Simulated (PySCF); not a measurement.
**C₄H₁₂OSi₂: a tour of settings**

Aim: see how C₄H₁₂OSi₂ (`CCO[SiH]1C[SiH2]C1`) answers to the choice of functional, basis, grid and SCF options.

Programs: PySCF 2.14.0, with density-fitted response routines of our own. Each step states its level of theory. These are calculated values for one molecule, in the gas phase or a continuum, unless marked as measured. Atoms count from 0, in the outputs and in this text.

## 1. The starting structure

19 atoms, charge 0, multiplicity 1; geometry from: GFN2-xTB.

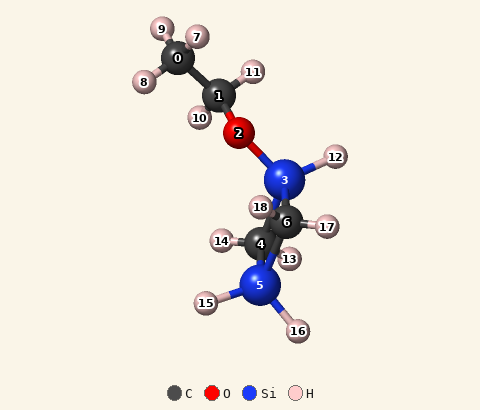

The starting geometry (carbon dark grey, oxygen red, silicon blue, hydrogen pink), atoms numbered; sticks join atoms by distance.

## 2. TDDFT and polarisability: PBE0/pcseg-1

Job settings and geometry (Å):

```
{"job": {"kind": "uv", "xc": "PBE0", "basis": "pcseg-1", "nstates": 25, "ntriplets": 0, "tda": false, "grid": 1}, "charge": 0, "multiplicity": 1}
C      3.120254     0.696484    -0.604201
C      2.056771    -0.383644    -0.484227
O      0.939175     0.134967     0.179228
Si    -0.430013    -0.633754     0.581201
C     -1.672872    -0.954721    -0.843127
Si    -2.828614     0.431537    -0.193982
C     -1.617177     0.690611     1.263861
H      3.405133     1.043841     0.385286
H      2.727094     1.539314    -1.166412
H      3.997570     0.304130    -1.111164
H      1.759701    -0.738138    -1.478549
H      2.446048    -1.242346     0.076531
H     -0.147732    -1.815609     1.404568
H     -2.124252    -1.942783    -0.845411
H     -1.287972    -0.787342    -1.846364
H     -2.958278     1.577727    -1.097503
H     -4.158545    -0.037253     0.203987
H     -2.033577     0.436522     2.233642
H     -1.202517     1.689708     1.350339
```

Method: TDDFT PBE0/pcseg-1, vertical, gas phase, core orbitals frozen in the response.

Run with:

```bash
$ OMP_NUM_THREADS=1 python probes_run.py task.json out
```

This one command runs all jobs of the session in turn.

Log:

```text
final grid: 68392 points
cycle   1  E = -813.1844840282  dE =  6.361e-01  |g| = 7.167e-01  |ddm| = 4.218e+00
cycle   2  E = -813.0652700711  dE =  1.192e-01  |g| = 1.041e+00  |ddm| = 1.787e+00
cycle   3  E = -813.2949057353  dE = -2.296e-01  |g| = 1.137e-01  |ddm| = 1.175e+00
cycle   4  E = -813.2972100866  dE = -2.304e-03  |g| = 4.231e-02  |ddm| = 1.368e-01
cycle   5  E = -813.2976470621  dE = -4.370e-04  |g| = 7.328e-03  |ddm| = 4.986e-02
cycle   6  E = -813.2976611428  dE = -1.408e-05  |g| = 2.245e-03  |ddm| = 1.133e-02
cycle   7  E = -813.2976624365  dE = -1.294e-06  |g| = 2.933e-04  |ddm| = 2.277e-03
cycle   8  E = -813.2976624588  dE = -2.233e-08  |g| = 8.569e-05  |ddm| = 4.332e-04
cycle   9  E = -813.2976624609  dE = -2.096e-09  |g| = 1.526e-05  |ddm| = 1.303e-04
cycle  10  E = -813.2976624609  dE = -5.662e-11  |g| = 5.525e-06  |ddm| = 1.964e-05
converged SCF energy = -813.2976624609

Static polarisability (au): isotropic 90.811, principal 79.634 81.705 111.094

Singlet excitations
state   eV       nm        f      main configurations
  1   6.5373    189.7   0.01220   H->L 0.91
  2   6.9691    177.9   0.00416   H->L+1 0.85, H-1->L 0.12
  3   7.1070    174.5   0.10810   H-1->L 0.70, H->L+1 0.12
  4   7.3239    169.3   0.00217   H-1->L+1 0.81, H-2->L 0.14
  5   7.4663    166.1   0.13219   H-2->L 0.74, H-1->L+1 0.10
  6   7.6962    161.1   0.00359   H-2->L+1 0.48, H-3->L 0.38
  7   7.7231    160.5   0.00915   H->L+2 0.50, H-3->L 0.27, H-2->L+1 0.16
  8   7.7644    159.7   0.05342   H->L+2 0.45, H-2->L+1 0.27, H-3->L 0.19
  9   8.0151    154.7   0.00099   H->L+3 0.61, H-3->L+1 0.12
 10   8.0910    153.2   0.00620   H-1->L+2 0.86
 11   8.1784    151.6   0.00314   H-5->L 0.46, H-4->L 0.32
 12   8.1891    151.4   0.00560   H-3->L+1 0.65, H->L+3 0.10
 13   8.2699    149.9   0.03407   H-2->L+2 0.74, H-3->L+1 0.09
 14   8.4009    147.6   0.01627   H-4->L 0.37, H-5->L 0.27, H-1->L+3 0.10
 15   8.4519    146.7   0.00657   H-1->L+3 0.58, H-4->L 0.08
 16   8.5095    145.7   0.01314   H->L+4 0.71
 17   8.6766    142.9   0.02492   H-4->L+1 0.53, H->L+5 0.25
 18   8.7849    141.1   0.00626   H-2->L+3 0.37, H->L+5 0.36, H-2->L+4 0.11
 19   8.8451    140.2   0.02469   H-2->L+3 0.30, H-4->L+1 0.25, H->L+5 0.23
 20   8.9053    139.2   0.04906   H-3->L+2 0.44, H->L+6 0.20, H-3->L+3 0.15
 21   8.9421    138.7   0.02168   H-1->L+4 0.39, H-1->L+5 0.34
 22   8.9730    138.2   0.08456   H->L+6 0.46, H-3->L+2 0.24, H-5->L+1 0.11
 23   9.0233    137.4   0.02998   H-5->L+1 0.41, H-1->L+5 0.25, H-3->L+2 0.09
 24   9.0619    136.8   0.02849   H-3->L+3 0.48, H-5->L+1 0.09, H-1->L+4 0.09
 25   9.1408    135.6   0.07164   H-3->L+3 0.19, H-5->L+1 0.18, H-1->L+4 0.17
```

Wall time 42 s (1 thread of Arm Neoverse V2, shared host); peak memory 0.82 GiB.

Frontier orbitals and where they lie:

```tsv
orbital	eV	atoms
HOMO−3	-8.62	O2 41 %, C1 11 %, H11 11 %
HOMO−2	-8.30	C6 31 %, C4 30 %, Si5 26 %
HOMO−1	-7.96	C6 40 %, Si3 18 %, O2 12 %
HOMO	-7.59	C4 31 %, O2 21 %, Si3 12 %
LUMO	0.28	Si5 47 %, Si3 28 %, C6 7 %
LUMO+1	0.80	Si3 42 %, Si5 15 %, H14 6 %
LUMO+2	1.30	Si5 48 %, C4 7 %, C6 7 %
```

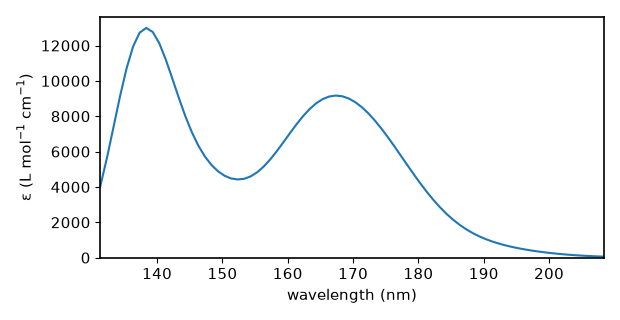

Absorption spectrum: each of the 25 states is a Gaussian band of 0.4 eV half-width at 1/e. Beyond the last state computed it falls off for lack of states.

Further results of this job:

```tsv
property	computed
dipole moment (D)	1.30
polarisability (Å³)	13.46
HOMO–LUMO gap (eV)	7.87
−ε(HOMO) (eV)	7.59
```

## 3. Shielding tensors: OPBE/def2-SVPD

Same as in step 2 but for these lines:

```diff
@@ -1,2 +1,2 @@
-{"job": {"kind": "uv", "xc": "PBE0", "basis": "pcseg-1", "nstates": 25, "ntriplets": 0, "tda": false, "grid": 1}, "charge": 0, "multiplicity": 1}
+{"job": {"kind": "nmr", "xc": "OPBE", "basis": "def2-SVPD", "pop": false}, "charge": 0, "multiplicity": 1}
 C      3.120254     0.696484    -0.604201
```

With the program's defaults for keys left out, this is: GIAO OPBE/def2-SVPD NMR shielding, non-relativistic, gas phase.

Log:

```text
coarse grid: 16120 points
cycle   1  E = -813.0670238938  dE =  4.449e-01  |g| = 8.691e-01  |ddm| = 5.839e+00
cycle   2  E = -812.5346488936  dE =  5.324e-01  |g| = 1.725e+00  |ddm| = 3.666e+00
cycle   3  E = -813.2368714854  dE = -7.022e-01  |g| = 2.396e-01  |ddm| = 2.928e+00
cycle   4  E = -813.2483108266  dE = -1.144e-02  |g| = 9.703e-02  |ddm| = 4.224e-01
cycle   5  E = -813.2504478692  dE = -2.137e-03  |g| = 2.572e-02  |ddm| = 1.952e-01
cycle   6  E = -813.2506447908  dE = -1.969e-04  |g| = 8.008e-03  |ddm| = 5.840e-02
cycle   7  E = -813.2506615945  dE = -1.680e-05  |g| = 1.198e-03  |ddm| = 1.392e-02
cycle   8  E = -813.2506618891  dE = -2.946e-07  |g| = 4.620e-04  |ddm| = 2.650e-03
final grid: 144360 points
cycle   9  E = -813.3733005719  dE = -9.157e-06  |g| = 2.561e-02  |ddm| = 2.788e-01
cycle  10  E = -813.3728877952  dE =  4.128e-04  |g| = 5.206e-02  |ddm| = 8.187e-02
cycle  11  E = -813.3734271837  dE = -5.394e-04  |g| = 3.611e-03  |ddm| = 5.910e-02
cycle  12  E = -813.3734305408  dE = -3.357e-06  |g| = 4.366e-04  |ddm| = 4.956e-03
cycle  13  E = -813.3734305895  dE = -4.865e-08  |g| = 1.397e-04  |ddm| = 1.150e-03
cycle  14  E = -813.3734305943  dE = -4.789e-09  |g| = 5.332e-05  |ddm| = 2.760e-04
cycle  15  E = -813.3734305950  dE = -7.676e-10  |g| = 9.682e-06  |ddm| = 9.872e-05
converged SCF energy = -813.3734305950

GIAO shielding tensors (ppm)
atom      isotropic    diamagn.    paramagn.     s11        s22        s33       span
  0 C      176.586     276.232     -99.646    162.198    175.602    191.958     29.760
  1 C      135.184     274.525    -139.341    106.380    122.257    176.915     70.536
  2 O      283.968     404.789    -120.821    260.016    284.399    307.489     47.473
  3 Si     405.198     888.541    -483.344    370.307    400.703    444.583     74.276
  4 C      192.131     263.828     -71.697    175.748    192.570    208.076     32.327
  5 Si     439.908     882.633    -442.725    412.153    432.012    475.560     63.407
  6 C      191.897     266.101     -74.203    170.227    196.189    209.276     39.049
  7 H       30.433      30.823      -0.390     26.975     28.842     35.482      8.506
  8 H       30.415      34.625      -4.210     26.733     29.224     35.290      8.557
  9 H       30.745      17.877      12.868     26.961     27.759     37.516     10.556
 10 H       27.717      39.422     -11.705     22.275     28.620     32.255      9.980
 11 H       27.867      35.471      -7.605     22.752     27.975     32.874     10.122
 12 H       25.668      32.006      -6.338     22.231     24.354     30.417      8.187
 13 H       31.118      32.241      -1.123     26.965     28.588     37.800     10.834
 14 H       30.997      34.863      -3.866     27.080     28.919     36.992      9.912
 15 H       26.871      30.786      -3.915     24.241     24.584     31.788      7.547
 16 H       26.841      29.150      -2.309     24.173     24.662     31.688      7.515
 17 H       30.957      32.147      -1.191     26.987     28.448     37.436     10.449
 18 H       31.030      34.556      -3.526     27.069     28.657     37.365     10.296
```

It took 57 s on 1 thread of Arm Neoverse V2, shared host; peak memory 0.83 GiB.

Shifts follow as δ = σ(reference) − σ, with reference shieldings (ppm) from runs at the same level and on the same kind of geometry: 1H TMS 31.84, 13C TMS 193.9, 29Si TMS 380.2, 17O H2O 337.4. The references are single molecules in the gas phase, so shifts against H2O, NH3, PH3, H3PO4 or CFCl3 are not on the usual liquid scales and can be off by tens of ppm. Atoms listed in one row are averaged.

```tsv
atoms	environment	σ (ppm)	δ (ppm)
C1	sp3 CH2 bonded to O	135.2	58.7
C0	methyl carbon	176.6	17.3
C4, C6	sp3 CH2 bonded to 2 Si	192.0	1.9
H12	hydrogen on a silicon bonded to 2 C, O, in a 4-membered ring	25.67	6.17
H16	hydrogen on a silicon bonded to 2 C, in a 4-membered ring	26.84	5.00
H15	hydrogen on a silicon bonded to 2 C, in a 4-membered ring	26.87	4.97
H10, H11	hydrogen on an sp3 CH2 bonded to O	27.79	4.05
H7, H8, H9	hydrogen on a methyl carbon	30.53	1.31
H14, H18	hydrogen on an sp3 CH2 bonded to 2 Si	31.01	0.83
H13, H17	hydrogen on an sp3 CH2 bonded to 2 Si	31.04	0.80
O2	oxygen bonded to C, Si	284.0	53.4
Si3	silicon bonded to 2 C, O, H, in a 4-membered ring	405.2	-25.0
Si5	silicon bonded to 2 C, 2 H, in a 4-membered ring	439.9	-59.7
```

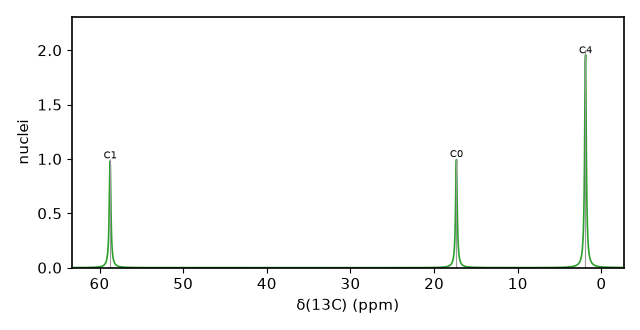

13C lines at the computed shifts, without couplings. Lines are broadened to a width of 0.23 ppm (Lorentzian).

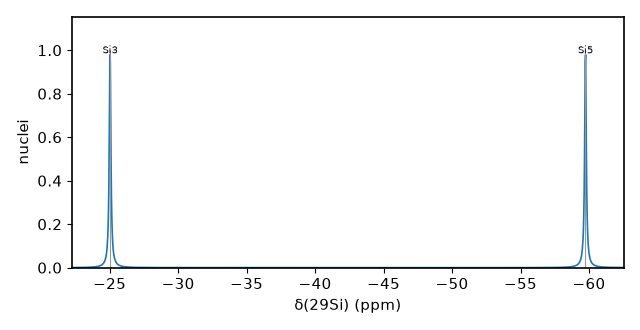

29Si lines at the computed shifts, without couplings. Lines are broadened to a width of 0.14 ppm (Lorentzian).

Ring of atoms Si3, C4, Si5, C6: NICS(0) 2.2, NICS(1) -0.5, NICS(1)zz 5.3 ppm (means of both faces). The ring holds saturated atoms, so no π current runs round it: these values come from its σ bonds, any local π bonds and neighbouring rings, and say nothing of aromaticity.

Orbitals, density, ELF and potential are computed afterwards from the orbital file.

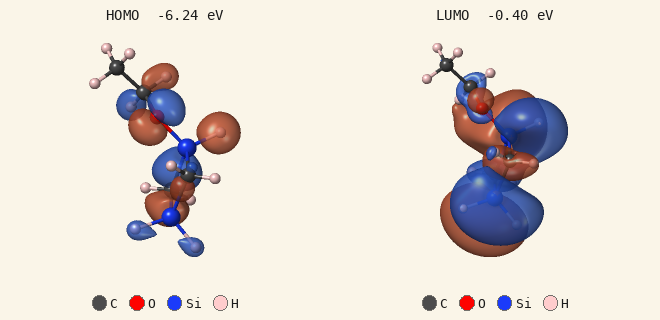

Frontier orbitals at OPBE/def2-SVPD; each surface holds 70 % of the orbital's density, blue and red mark the sign.

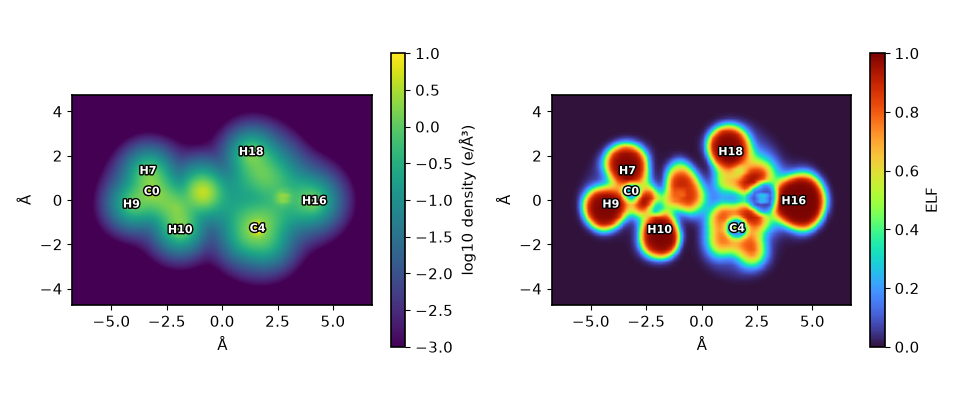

Density (left) and ELF (right) in a plane through or near 7 of the atoms.

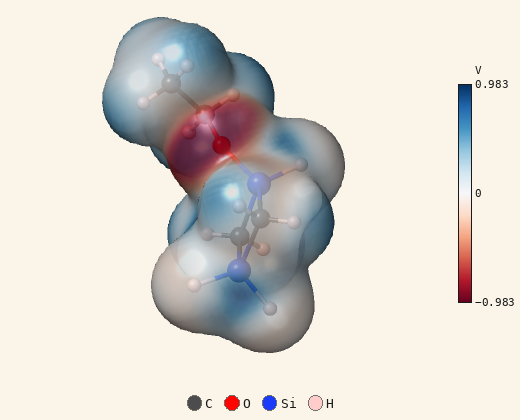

Electrostatic potential on the surface of density 0.002 e/bohr³; red is low, blue high. It runs from -0.98 V near O2 to 0.87 V near H12.

## 4. Ultraviolet spectrum: mPW1PW91/6-31++G**

Same as in step 3 but for these lines:

```diff
@@ -1,2 +1,2 @@
-{"job": {"kind": "nmr", "xc": "OPBE", "basis": "def2-SVPD", "pop": false}, "charge": 0, "multiplicity": 1}
+{"job": {"kind": "uv", "xc": "mPW1PW91", "basis": "6-31++G**", "nstates": 3, "ntriplets": 5, "tda": false, "scf": {"damp": 0.2}}, "charge": 0, "multiplicity": 1}
 C      3.120254     0.696484    -0.604201
```

Method: TDDFT mPW1PW91/6-31++G**, vertical, gas phase, core orbitals frozen in the response.

Log:

```text
damping 0.20 in the first 6 cycles
final grid: 144360 points
cycle   1  E = -813.7097143965  dE =  6.449e-01  |g| = 7.791e-01  |ddm| = 4.237e+00
cycle   2  E = -813.7184374547  dE = -8.723e-03  |g| = 7.664e-01  |ddm| = 2.651e+00
cycle   3  E = -813.7246356797  dE = -6.198e-03  |g| = 7.748e-01  |ddm| = 2.346e+00
cycle   4  E = -813.6990139599  dE =  2.562e-02  |g| = 8.523e-01  |ddm| = 2.582e+00
cycle   5  E = -813.6896888714  dE =  9.325e-03  |g| = 9.028e-01  |ddm| = 2.642e+00
cycle   6  E = -813.2732283059  dE =  4.165e-01  |g| = 1.660e+00  |ddm| = 5.851e+00
cycle   7  E = -812.7311257320  dE =  5.421e-01  |g| = 2.366e+00  |ddm| = 6.683e+00
cycle   8  E = -813.8403392262  dE = -1.109e+00  |g| = 1.510e-01  |ddm| = 2.488e+00
cycle   9  E = -813.8440793761  dE = -3.740e-03  |g| = 6.876e-02  |ddm| = 3.766e-01
cycle  10  E = -813.8453134105  dE = -1.234e-03  |g| = 9.896e-03  |ddm| = 1.233e-01
cycle  11  E = -813.8453351136  dE = -2.170e-05  |g| = 4.222e-03  |ddm| = 2.983e-02
cycle  12  E = -813.8453395766  dE = -4.463e-06  |g| = 8.312e-04  |ddm| = 9.920e-03
cycle  13  E = -813.8453397202  dE = -1.437e-07  |g| = 2.115e-04  |ddm| = 1.323e-03
cycle  14  E = -813.8453397323  dE = -1.207e-08  |g| = 4.343e-05  |ddm| = 6.200e-04
cycle  15  E = -813.8453397328  dE = -4.682e-10  |g| = 7.804e-06  |ddm| = 1.273e-04
converged SCF energy = -813.8453397328

Static polarisability (au): isotropic 98.035, principal 87.875 88.701 117.530

Singlet excitations
state   eV       nm        f      main configurations
  1   6.2335    198.9   0.01319   H->L 0.85
  2   6.5804    188.4   0.00698   H->L+1 0.72, H-1->L 0.10, H->L 0.09
  3   6.6697    185.9   0.00066   H->L+2 0.56, H->L+3 0.21, H->L+6 0.09

Triplet excitations (Tamm-Dancoff, eV): 6.0125 6.3242 6.4585 6.5001 6.5841
```

Run time: 45 s. Hardware: 1 thread of Arm Neoverse V2, shared host; peak memory 0.91 GiB.

Key values: HOMO -7.55 eV, LUMO -0.21 eV; lowest singlet 6.23 eV.

(Continued in part 2 of 2.)
